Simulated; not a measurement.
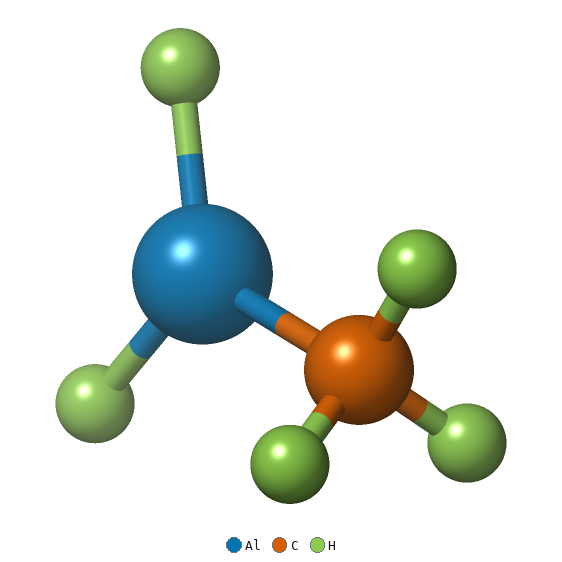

A ball-and-stick model of a molecule. Every bond is drawn as one stick, whatever its order.

The computed structure is the end point of a PBE0-D4/def2-TZVP optimisation.

What does the picture show?

The molecule is CH5Al. Coordination: 1 Al trigonal planar; 1 C tetrahedral.

The parts below concern this one geometry. Atoms keep their numbers from picture to picture.

Geometry

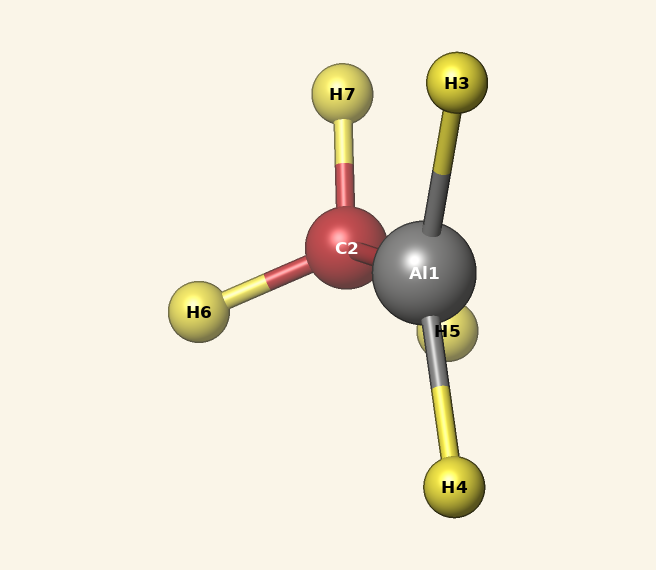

C2 lies behind Al1. The molecule seen a little off the Al1–C2 bond, Al1 in front. Atoms fade into the background with distance from the viewer.

What is the torsion angle H3–Al1–C2–H5? The sign is positive where the front bond must turn clockwise to cover the back bond.

127°, anticlinal.

Vibrations

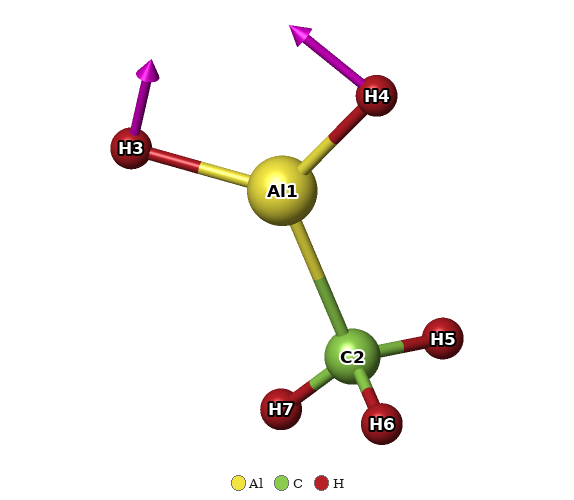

The arrows show one normal mode. Harmonic vibrations computed with RKS PBE0-D4/def2-TZVP at a stationary point of the same level.

What kind of motion is it?

Mostly H–Al–H bending.

At what wavenumber does it lie?

800 cm⁻¹; it is mode 7 of 15 counted from the lowest.

Electronic properties

Method: RKS CAM-B3LYP-D4/def2-TZVPP.

Give the dispersion correction at this level.

−6.3 kJ/mol.

Charges

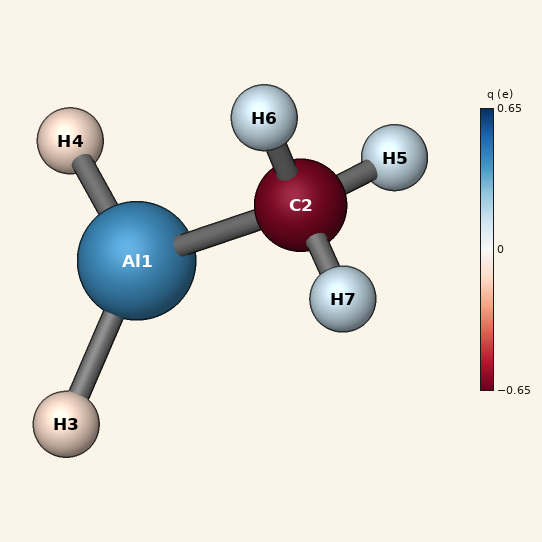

Atoms are coloured by their Mulliken charges. Properties computed with RKS PBE0-D4/def2-TZVP.

Which atom carries the highest charge (most positive or least negative)?

Al1 (0.40 e).

And the lowest?

C2 (−0.61 e).

List the Mulliken charges.

| atom | value (e) |
| --- | --- |
| Al1 | 0.40 |
| C2 | −0.61 |
| H3 | −0.11 |
| H4 | −0.11 |
| H5 | 0.14 |
| H6 | 0.14 |
| H7 | 0.15 |

Mulliken values depend strongly on the basis set and can even reverse the polarity of a bond.

Wall times with 7 atoms in the input: CAM-B3LYP-D4/def2-TZVPP, 0.96 s; PBE0-D4/def2-TZVP relaxation, 4 s; PBE0-D4/def2-TZVP vibrational analysis, 19 s. They ran on 4 threads (processor not recorded). This isn't a like-for-like benchmark. The program was a development build.
